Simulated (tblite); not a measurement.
## CH$_{2}$Al (charge +1): frequency calculation

CH$_{2}$Al, charge +1, multiplicity 3, computed with GFN2-xTB harmonic vibrations, gas phase (tblite 0.8.0).

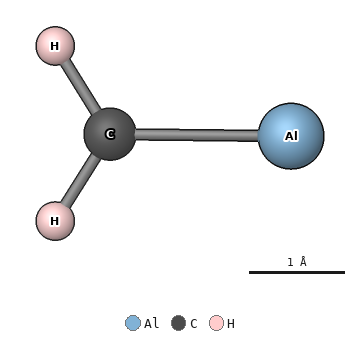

Figure 1. The structure (ball-and-stick view, seen at a tilt). Sticks mark near contacts. Bond lengths as drawn: Al–C 1.93 Å and C–H 1.09 Å.

The input
```
{"job": {"kind": "ir", "xc": "GFN2-xTB", "basis": "xTB"}, "charge": 1, "multiplicity": 3}
Al     0.784664    -0.709225    -0.107444
C      0.296083    -1.593417     1.538100
H     -0.526163    -2.311574     1.593270
H      0.822860    -1.410917     2.478046
```

The first line tells a small driver script what to run in tblite; the rest is the geometry in Å.

Run on 1 CPU thread, shared host.

Run as:
```bash
OMP_NUM_THREADS=1 python <driver script> task.json out
```

Log
```
mode    cm-1     km/mol
  1     494.3     23.57
  2     643.4     92.20
  3     694.5      1.14
  4    1203.9      4.42
  5    2900.1    144.07
  6    2937.1     86.51
ZPE 53.075  H(298)-E 64.296  G(298)-E -8.943 kJ/mol  S 245.65 J/(mol K)
```

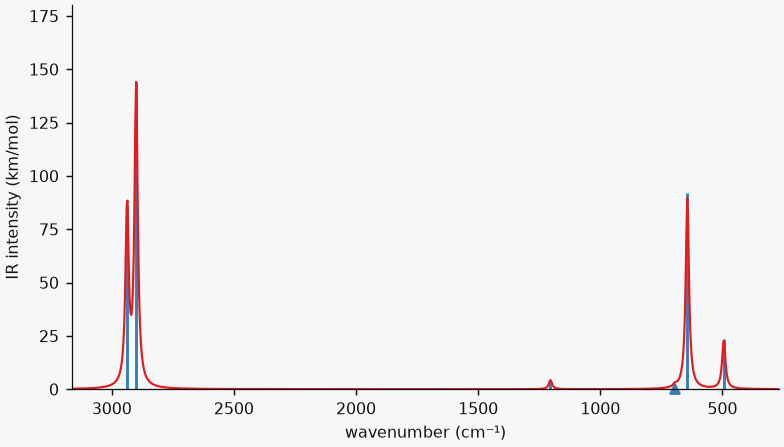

Figure 2. Harmonic infrared spectrum, unscaled: sticks (degenerate modes added up, dark ones marked on the axis) with a Lorentzian envelope of 16 cm⁻¹ full width, scaled to the tallest stick. 6 modes from 494 to 2937 cm⁻¹, none imaginary. The strongest line is at 2900 cm⁻¹ (144 km/mol). All modes, in cm⁻¹ (km/mol): 494 (24), 643 (92), 694 (1.1), 1204 (4.4), 2900 (144), 2937 (87).

Key numbers

| quantity | value |
| --- | --- |
| outcome | converged |
| total energy | −97.7827 eV |
| zero-point energy | 12.6850 kcal/mol |
| peak memory | 0.42 GiB |

Time and hardware: the GFN2-xTB harmonic vibrations run behind this (4 atoms in its input) took 0.06 s of wall time on one thread of Arm Neoverse V2. The machine was shared with other jobs.
